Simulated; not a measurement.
```xyz
8
charge 0, multiplicity 1
B     0.0687    1.0556    0.0189
C    -0.0286    0.0569   -1.0473
Al   -0.1114   -0.9441    0.7702
S    -1.1877   -1.3554   -1.0287
H     0.8360    1.9562    0.1419
H    -0.7000    0.8402    1.0036
H     0.6497    0.0435   -1.8950
H     0.4733   -1.6529    2.0363
```

Work out the structure from the coordinates.

The molecule is CH4AlBS. The point group is C1.

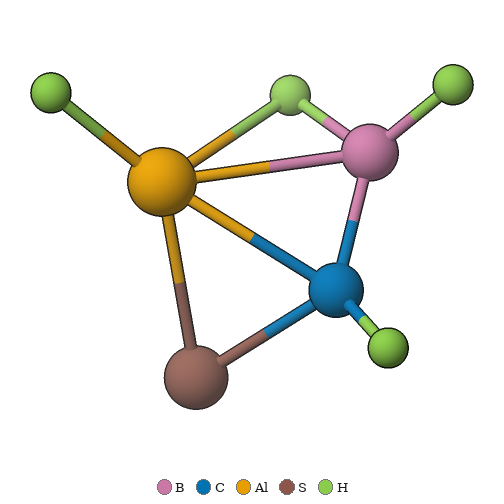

(Drawn from a calculation with the program.)

Run time: the PBE0-D4/def2-TZVPP run behind this (8 atoms in its input) took 3.2 s on 2 threads of Arm Neoverse V2. The host was shared, and the program was a development build.
